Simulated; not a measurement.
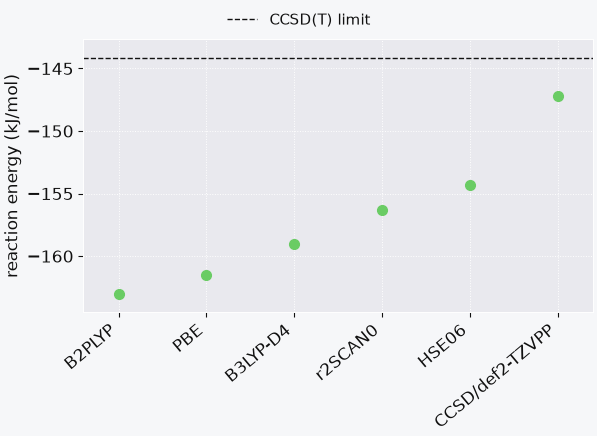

Electronic reaction energy of CH₄Cl₂OTi ([CH3][Ti]([OH])([Cl])[Cl]) + H₂O (O) → TiH₂O₂Cl₂ ([OH][Ti]([OH])([Cl])[Cl]) + CH₄ (C) (SMILES in brackets) at several levels (functionals in def2-TZVPP unless a basis is named), isolated molecules at PBE0-D4 triple-zeta geometries, minima by their frequencies, no zero-point or thermal terms. The line is frozen-core CCSD(T) at the basis limit (MP2 extrapolated from triple and quadruple zeta, plus CCSD(T) less MP2 in a smaller set). B2PLYP holds a correlation term that converges slowly with the basis, so part of the distance to the limit is basis error. No dispersion term is added to B2PLYP, PBE, r2SCAN0 and HSE06. The distance of CCSD/def2-TZVPP to the limit includes basis error. The limit lies 8.3 kJ/mol from CCSD(T)/def2-TZVPP, so the line itself is uncertain by a part of that.

### Which level comes closest to the line (CCSD(T) limit), and which misses most?

Closest CCSD/def2-TZVPP (−147.2 kJ/mol), against −144.2 kJ/mol; farthest B2PLYP (−163.0 kJ/mol).

### What do zero-point energy and temperature add?

Zero-point change 3.6 kJ/mol; at 298.15 K and 1 bar the CCSD(T) limit plus thermal terms gives an enthalpy of reaction of −142.0 and a free energy of −137.8 kJ/mol (harmonic PBE0-D4 modes, ideal gas).

Caveats: no scalar relativity up to krypton; outer-core shells are correlated without core-valence functions, which makes the correlated values less sure.
